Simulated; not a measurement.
**BHF2: geometry relaxation**

- system: BHF2, SMILES FBF
- method: wB97X-V/def2-SVP, RKS

The geometry comes from this level: PBE0-D4/def2-TZVP. Figures and captions count atoms from 1; the log counts them from 0 in places.

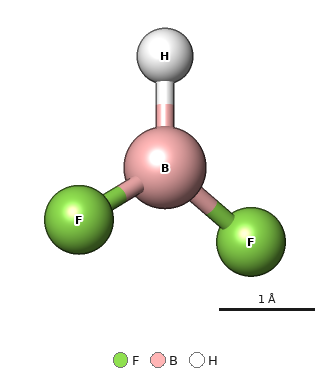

Fig. 1: The input geometry (ball-and-stick view, seen at an oblique angle). Bond lengths as drawn: B–F 1.31 Å and B–H 1.19 Å.

Input:
```yaml
crystal:
  periodic: [false, false, false]
  atoms:
    - {symbol: F, position_ang: [1.154300, 0.456900, -0.361900]}
    - {symbol: B, position_ang: [-0.001900, -0.031000, 0.025200]}
    - {symbol: F, position_ang: [-1.095400, 0.528700, -0.438900]}
    - {symbol: H, position_ang: [-0.057000, -0.954600, 0.775600]}
basis:
  gaussian:
    orbitals: def2-SVP
hamiltonian:
  xc: {name: wB97X-V}
relax: {}
```

Hardware: 1 thread of Intel Xeon @ 2.50GHz (Skylake/Cascade Lake), 32 GiB of memory available, shared host.

Launched with:
```bash
dft run in.yaml --threads 1 --pin off --max-ram 3480MiB --events-out events.jsonl --progress --plain --runs-dir runs
```

What the program printed:
```
The last accepted step is kept in runs//last_step.txt (removed where the run ends without a failure and the disk answers)
Functional definition: wB97X-V
  name "wB97X-V"
  parameter omega = 0.3/bohr
  parameter cx = 0.167
  parameter cx1 = 0.603
  parameter cx2 = 1.194
  parameter css0 = 0.556
  parameter css1 = -0.257
  parameter cos0 = 1.219
  parameter cos1 = -1.850
  parameter b = 6.0
  parameter c = 0.01
  exchange = spin_sum(e_x_unif_sr(omega)*poly(b97_u_x, 1 - cx, cx1, cx2)) + cx*exact_x_sr(omega) + exact_x_lr(omega)
  correlation = spin_sum(e_c_pw_same_spin*poly(b97_u_same, css0, css1))
      + integral(e_c_pw_opposite_spin*poly(b97_u_opposite, cos0, cos1)) + vv10(b, c)
496 factors; integrals over basis functions are off by at most 2.4e-4 eV
127 factors; integrals over basis functions are off by at most 8.5e-7 eV
mean field evaluation 1: about -6120.7609 eV, gradient 3.2e1 eV
mean field evaluation 2: about -6120.9534 eV, gradient 3.4e1 eV
mean field evaluation 4: about -6122.5194 eV, gradient 2.2e-1 eV
mean field evaluation 8: about -6122.5191 eV, gradient 1.8e-3 eV
mean field -6122.51907178 eV, -224.9984258954 hartree, gradient 2.2e-5 eV, S^2 0.000000; 0 other end points of the search recorded, 0 dependent functions left out
the calculation of the forces begins
reference -6122.51907060 eV, -224.9984258520 hartree; 12, 12 occupied and 35, 35 virtual orbitals, 496 factors
relax step   1: F+E_penalty+E_count = -6122.51907178 eV  Δ(F+E_penalty+E_count) = +0.000e0 eV  max|allowed force component| = 2.402e-1 eV/Å  Δτ_max = 0.0000 Å  (21 SCF iters, accepted)
these checks for a lower state are left out or cut short: starts, cluster_reference, orbital_swaps, neighbouring_geometries, increment
496 factors; integrals over basis functions are off by at most 2.4e-4 eV
127 factors; integrals over basis functions are off by at most 8.6e-7 eV
mean field evaluation 16: about -6122.5219 eV, gradient 2.3e-2 eV
mean field -6122.52192608 eV, -224.9985307892 hartree, gradient 4.7e-5 eV, S^2 0.000000; 0 other end points of the search recorded, 0 dependent functions left out
the calculation of the forces begins
reference -6122.52192490 eV, -224.9985307458 hartree; 12, 12 occupied and 35, 35 virtual orbitals, 496 factors
relax step   2: F+E_penalty+E_count = -6122.52192608 eV  Δ(F+E_penalty+E_count) = -2.854e-3 eV  max|allowed force component| = 7.631e-2 eV/Å  Δτ_max = 0.0081 Å  (23 SCF iters, accepted)
these checks for a lower state are left out or cut short: starts, cluster_reference, orbital_swaps, neighbouring_geometries, increment
496 factors; integrals over basis functions are off by at most 2.5e-4 eV
127 factors; integrals over basis functions are off by at most 8.6e-7 eV
mean field -6122.52214128 eV, -224.9985386975 hartree, gradient 2.4e-5 eV, S^2 0.000000; 0 other end points of the search recorded, 0 dependent functions left out
the calculation of the forces begins
reference -6122.52214010 eV, -224.9985386541 hartree; 12, 12 occupied and 35, 35 virtual orbitals, 496 factors
relax step   3: F+E_penalty+E_count = -6122.52214128 eV  Δ(F+E_penalty+E_count) = -2.152e-4 eV  max|allowed force component| = 3.193e-2 eV/Å  Δτ_max = 0.0029 Å  (22 SCF iters, accepted)
these checks for a lower state are left out or cut short: starts, cluster_reference, orbital_swaps, neighbouring_geometries, increment
496 factors; integrals over basis functions are off by at most 2.5e-4 eV
127 factors; integrals over basis functions are off by at most 8.6e-7 eV
mean field -6122.52217263 eV, -224.9985398497 hartree, gradient 1.9e-5 eV, S^2 0.000000; 0 other end points of the search recorded, 0 dependent functions left out
the calculation of the forces begins
reference -6122.52217145 eV, -224.9985398063 hartree; 12, 12 occupied and 35, 35 virtual orbitals, 496 factors
relax step   4: F+E_penalty+E_count = -6122.52217263 eV  Δ(F+E_penalty+E_count) = -3.135e-5 eV  max|allowed force component| = 1.361e-2 eV/Å  Δτ_max = 0.0022 Å  (22 SCF iters, accepted)
these checks for a lower state are left out or cut short: starts, cluster_reference, orbital_swaps, neighbouring_geometries, increment
496 factors; integrals over basis functions are off by at most 2.5e-4 eV
127 factors; integrals over basis functions are off by at most 8.6e-7 eV
mean field evaluation 32: about -6122.5222 eV, gradient 9.4e-2 eV
mean field -6122.52219374 eV, -224.9985406252 hartree, gradient 4.6e-5 eV, S^2 0.000000; 0 other end points of the search recorded, 0 dependent functions left out
the calculation of the forces begins
reference -6122.52219256 eV, -224.9985405818 hartree; 12, 12 occupied and 35, 35 virtual orbitals, 496 factors
relax step   5: F+E_penalty+E_count = -6122.52219374 eV  Δ(F+E_penalty+E_count) = -2.110e-5 eV  max|allowed force component| = 2.023e-4 eV/Å  Δτ_max = 0.0010 Å  (18 SCF iters, accepted)
```

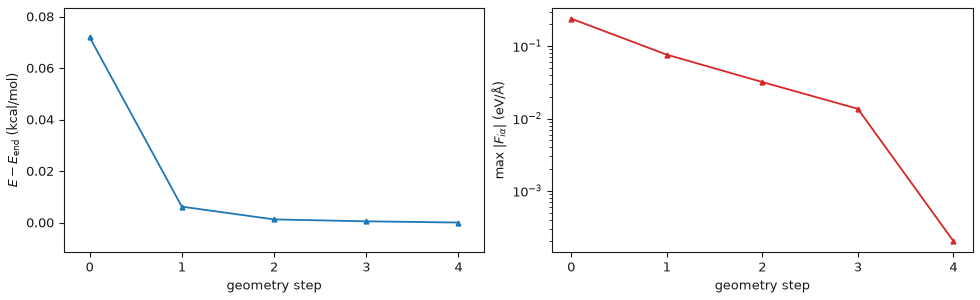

Fig. 2: Progress of the relaxation, step by step (the first geometry is step 0 here and step 1 in the log). Over 4 geometry steps the energy falls by 0.07 kcal/mol. The largest force component goes from 0.24 to 0.0002 eV/Å. The largest move after the best rigid fit is that of H4, 0.011 Å. By element the largest moves are H 0.011 Å, F 0.006 Å, B 0.001 Å. Among the contacts that change: B2–H4 1.191 → 1.203 Å, B2–F3 1.313 → 1.318 Å. (Atoms are counted from 1 in the order of the input.)

```
496 factors; integrals over basis functions are off by at most 2.5e-4 eV
127 factors; integrals over basis functions are off by at most 8.6e-7 eV
mean field -6122.52219374 eV, -224.9985406252 hartree, gradient 4.6e-5 eV, S^2 0.000000; 1 other end points of the search recorded, 0 dependent functions left out
the calculation of the forces begins
reference -6122.52219256 eV, -224.9985405818 hartree; 12, 12 occupied and 35, 35 virtual orbitals, 496 factors
Total energy: -6122.52219256 eV, -224.9985405818 hartree
Atom 0 at     1.157574     0.460915    -0.364983 Å, force     0.000144    -0.000091     0.000003 eV/Å
Atom 1 at    -0.001827    -0.030580     0.024825 Å, force     0.000052     0.000031     0.000202 eV/Å
Atom 2 at    -1.098227     0.532914    -0.442196 Å, force    -0.000191    -0.000074    -0.000014 eV/Å
Atom 3 at    -0.057520    -0.963249     0.782354 Å, force    -0.000005     0.000134    -0.000191 eV/Å
Dipole moment:    -0.007961    -0.133292     0.108248 e Å
```

Trajectory as extended XYZ (Å, eV, eV/Å), 5 frames, from step=1 to step=5:
```
4
Properties=species:S:1:pos:R:3:forces:R:3 step=1 energy=-6122.51907
F     1.1543    0.4569   -0.3619    0.2201   0.1088  -0.0865
B    -0.0019   -0.0310    0.0252    0.0047   0.0073  -0.0061
F    -1.0954    0.5287   -0.4389   -0.2103   0.1242  -0.1026
H    -0.0570   -0.9546    0.7756   -0.0146  -0.2402   0.1953
4
Properties=species:S:1:pos:R:3:forces:R:3 step=2 energy=-6122.52193
F     1.1566    0.4596   -0.3640    0.0763   0.0395  -0.0324
B    -0.0018   -0.0304    0.0245    0.0002  -0.0305   0.0277
F    -1.0974    0.5316   -0.4412   -0.0731   0.0451  -0.0382
H    -0.0574   -0.9608    0.7807   -0.0034  -0.0541   0.0429
4
Properties=species:S:1:pos:R:3:forces:R:3 step=3 energy=-6122.52214
F     1.1577    0.4603   -0.3655   -0.0002   0.0109   0.0066
B    -0.0018   -0.0291    0.0263    0.0002  -0.0319  -0.0225
F    -1.0984    0.5323   -0.4427    0.0002   0.0109   0.0066
H    -0.0575   -0.9635    0.7819   -0.0001   0.0101   0.0093
4
Properties=species:S:1:pos:R:3:forces:R:3 step=4 energy=-6122.52217
F     1.1568    0.4614   -0.3654    0.0130  -0.0070   0.0059
B    -0.0019   -0.0310    0.0252    0.0005   0.0131  -0.0109
F    -1.0974    0.5333   -0.4425   -0.0136  -0.0062   0.0050
H    -0.0576   -0.9637    0.7827    0.0001   0.0002  -0.0001
4
Properties=species:S:1:pos:R:3:forces:R:3 step=5 energy=-6122.52219
F     1.1576    0.4609   -0.3650    0.0001  -0.0001   0.0000
B    -0.0018   -0.0306    0.0248    0.0001   0.0000   0.0002
F    -1.0982    0.5329   -0.4422   -0.0002  -0.0001   0.0000
H    -0.0575   -0.9632    0.7824    0.0000   0.0001  -0.0002
```

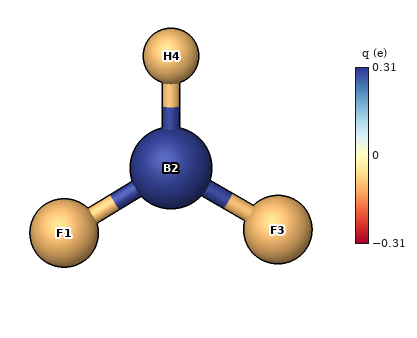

Fig. 3: Mulliken charges, as the colour of each atom (ball-and-stick view, seen at an oblique angle; atoms are numbered from 1 in the order of the input). By element: F −0.10, B +0.29 and H −0.09 e.

Key numbers:

```tsv
quantity	value
outcome	converged
total energy	−224.998541 hartree
basis functions	47
largest force	0.000 eV/Å
SCF solution under orbital rotations	stable
dipole moment	0.83 D
wall time	20 s
peak memory	0.14 GiB
```
